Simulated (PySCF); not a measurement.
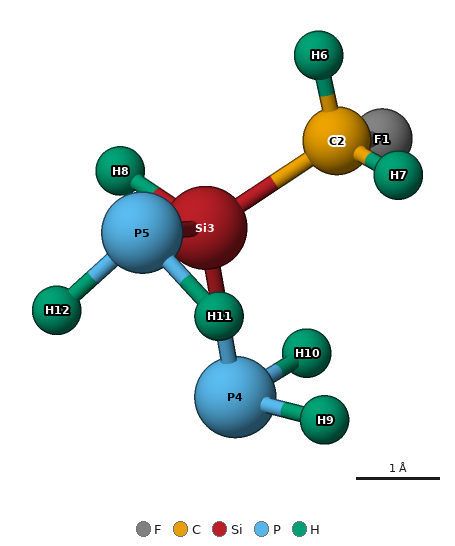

The structure as given in the input (ball-and-stick view, seen at a tilt; atoms are numbered from 1 in the order of the input). Bond lengths as drawn: C–F 1.38 Å, C–H 1.10 to 1.11 Å, C–Si 1.91 Å, H–P 1.43 Å, H–Si 1.49 Å and P–Si 2.26 to 2.27 Å.

## CH$_{7}$FP$_{2}$Si: one change and its effect

System: CH$_{7}$FP$_{2}$Si, SMILES FC[SiH](P)P.
Method of the first run: TDDFT PBE0/def2-TZVP, vertical, gas phase, core orbitals frozen in the response (PySCF 2.14.0).

The geometry comes from this level: PBE0-D3(BJ)/def2-SVP. Text and figures count atoms from 1; the logs count them from 0 in places.

### Input, the first run
```
{"job": {"kind": "uv", "xc": "PBE0", "basis": "def2-TZVP"}, "charge": 0, "multiplicity": 1}
F      0.786939     2.372275    -0.088521
C     -0.331517     1.585432     0.096661
Si    -0.030314    -0.145832    -0.642223
P      1.881711    -1.063032     0.140628
P     -1.877569    -1.383215    -0.203347
H     -1.199999     2.067387    -0.387516
H     -0.550210     1.517135     1.177736
H      0.092896    -0.022547    -2.126148
H      1.487678    -0.887723     1.504608
H      2.570100     0.190463     0.086692
H     -1.491067    -1.652915     1.147154
H     -1.301319    -2.589733    -0.707063
```

The first line tells a small driver script what to run in PySCF; the rest is the geometry in Å.

Command:
```bash
OMP_NUM_THREADS=1 python <driver script> task.json out
```

Hardware: 1 CPU thread, shared host.

### Output (the first run)
```
coarse grid: 11384 points
cycle   1  E = -1113.8857485079  dE =  9.791e-02  |g| = 4.444e-01  |ddm| = 2.472e+00
cycle   2  E = -1113.8580018933  dE =  2.775e-02  |g| = 6.361e-01  |ddm| = 6.625e-01
cycle   3  E = -1113.9185068107  dE = -6.050e-02  |g| = 5.882e-02  |ddm| = 3.854e-01
cycle   4  E = -1113.9190687486  dE = -5.619e-04  |g| = 1.922e-02  |ddm| = 5.216e-02
cycle   5  E = -1113.9191537175  dE = -8.497e-05  |g| = 4.854e-03  |ddm| = 1.848e-02
cycle   6  E = -1113.9191583637  dE = -4.646e-06  |g| = 1.580e-03  |ddm| = 4.704e-03
final grid: 96200 points
cycle   7  E = -1113.9210930094  dE = -3.915e-05  |g| = 7.725e-03  |ddm| = 2.822e-02
cycle   8  E = -1113.9210862086  dE =  6.801e-06  |g| = 9.256e-03  |ddm| = 1.187e-02
cycle   9  E = -1113.9211056709  dE = -1.946e-05  |g| = 1.158e-03  |ddm| = 6.597e-03
cycle  10  E = -1113.9211058911  dE = -2.202e-07  |g| = 2.907e-04  |ddm| = 8.372e-04
cycle  11  E = -1113.9211059052  dE = -1.405e-08  |g| = 7.564e-05  |ddm| = 2.296e-04
cycle  12  E = -1113.9211059064  dE = -1.237e-09  |g| = 1.575e-05  |ddm| = 7.053e-05
cycle  13  E = -1113.9211059065  dE = -7.594e-11  |g| = 3.267e-06  |ddm| = 1.826e-05
converged SCF energy = -1113.9211059065

Static polarisability (au): isotropic 94.109, principal 78.332 92.233 111.761

Singlet excitations
state   eV       nm        f      main configurations
  1   6.1139    202.8   0.03415   H->L 0.59, H->L+1 0.28
  2   6.2346    198.9   0.00862   H->L+2 0.71, H-1->L+2 0.15
  3   6.3973    193.8   0.01700   H->L+1 0.61, H->L 0.27
  4   6.6555    186.3   0.02263   H-1->L 0.66, H-1->L+2 0.11, H-1->L+1 0.10
  5   6.7308    184.2   0.02537   H-1->L+2 0.37, H->L+3 0.20, H->L+2 0.16
  6   6.8155    181.9   0.03426   H-1->L+1 0.45, H->L+3 0.40
  7   6.8625    180.7   0.19593   H->L+3 0.28, H-1->L+2 0.27, H-1->L 0.13
  8   7.0144    176.8   0.09996   H->L+4 0.66, H-1->L+4 0.09
  9   7.1908    172.4   0.03852   H->L+5 0.58, H-1->L+3 0.25
 10   7.3650    168.3   0.21034   H-1->L+3 0.61, H->L+5 0.20

Triplet excitations (Tamm-Dancoff, eV): 5.2384 5.4446 5.5228 5.5566
```

The input of the second run differs as follows (lines with − go, lines with + come):
```diff
-"basis": "def2-TZVP"
+"basis": "aug-cc-pVDZ"
```

How does the second run compare with the first run?

The total energy of the second run is 43.3 kcal/mol higher, which measures the change of settings and not a stability. The LUMO goes from −0.14 to −0.44 eV. The lowest excitation goes from 6.11 to 6.00 eV. The strongest computed line goes from 7.37 to 6.82 eV (the strongest in each run, whichever transition that is). Diffuse functions give room to the loosely bound empty orbitals, which lowers the LUMO. The SCF takes 12 iterations against 13. The basis functions go from 215 to 190.

### Output (the second run)
```
coarse grid: 11384 points
cycle   1  E = -1113.8056775475  dE =  1.459e-01  |g| = 3.794e-01  |ddm| = 6.789e+00
cycle   2  E = -1113.7820309846  dE =  2.365e-02  |g| = 5.555e-01  |ddm| = 1.223e+00
cycle   3  E = -1113.8338365031  dE = -5.181e-02  |g| = 4.566e-02  |ddm| = 6.175e-01
cycle   4  E = -1113.8342484415  dE = -4.119e-04  |g| = 1.506e-02  |ddm| = 1.220e-01
cycle   5  E = -1113.8343137178  dE = -6.528e-05  |g| = 3.694e-03  |ddm| = 4.510e-02
cycle   6  E = -1113.8343170566  dE = -3.339e-06  |g| = 1.026e-03  |ddm| = 9.284e-03
final grid: 96200 points
cycle   7  E = -1113.8521376016  dE = -1.788e-05  |g| = 6.636e-03  |ddm| = 1.166e-01
cycle   8  E = -1113.8521298870  dE =  7.715e-06  |g| = 9.088e-03  |ddm| = 2.799e-02
cycle   9  E = -1113.8521483352  dE = -1.845e-05  |g| = 7.816e-04  |ddm| = 1.444e-02
cycle  10  E = -1113.8521484710  dE = -1.358e-07  |g| = 2.034e-04  |ddm| = 1.751e-03
cycle  11  E = -1113.8521484788  dE = -7.788e-09  |g| = 4.693e-05  |ddm| = 3.810e-04
cycle  12  E = -1113.8521484795  dE = -6.821e-10  |g| = 1.244e-05  |ddm| = 1.340e-04
converged SCF energy = -1113.8521484795

Static polarisability (au): isotropic 100.456, principal 83.537 99.237 118.594

Singlet excitations
state   eV       nm        f      main configurations
  1   6.0016    206.6   0.01653   H->L 0.92
  2   6.1171    202.7   0.05183   H->L+1 0.82
  3   6.2716    197.7   0.00257   H->L+3 0.59, H-1->L+3 0.15, H->L+2 0.11
  4   6.3470    195.3   0.05597   H->L+2 0.32, H-1->L 0.32, H->L+3 0.15
  5   6.4221    193.1   0.09864   H-1->L 0.48, H->L+2 0.35
  6   6.6017    187.8   0.06273   H->L+4 0.41, H->L+5 0.17, H-1->L+3 0.08
  7   6.6905    185.3   0.12062   H-1->L+1 0.54, H-1->L+2 0.25
  8   6.7691    183.2   0.03982   H-1->L+3 0.62, H->L+3 0.15, H->L+4 0.09
  9   6.8168    181.9   0.14476   H-1->L+2 0.50, H-1->L+1 0.15, H->L+2 0.14
 10   6.8671    180.5   0.00823   H->L+5 0.60, H->L+4 0.19

Triplet excitations (Tamm-Dancoff, eV): 5.2773 5.5434 5.5606 5.6395
```

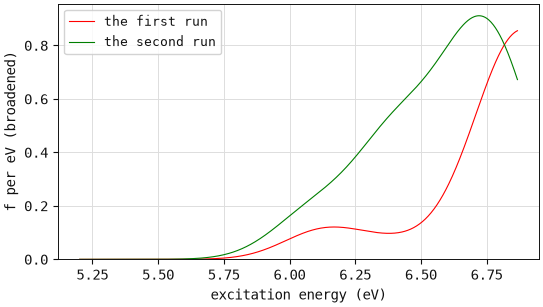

Absorption of the two runs from their computed states, each broadened by a Gaussian of 0.35 eV full width; the range ends where the shorter list of states ends.

### The two runs side by side

| quantity | the first run | the second run |
| --- | --- | --- |
| outcome | converged | converged |
| total energy (hartree) | −1113.921106 | −1113.852148 |
| HOMO (eV) | −7.45 | −7.45 |
| LUMO (eV) | −0.14 | −0.44 |
| dipole moment (D) | 1.21 | 1.21 |
| lowest excitation (eV) | 6.11 | 6.00 |
| SCF iterations | 13 | 12 |
| strongest computed line (eV) | 7.37 | 6.82 |
| basis functions | 215 | 190 |
| wall time (shared host) | 54 s | 47 s |

Hardware for the timed runs behind this: one thread of Arm Neoverse N1. The machines were shared with other jobs.
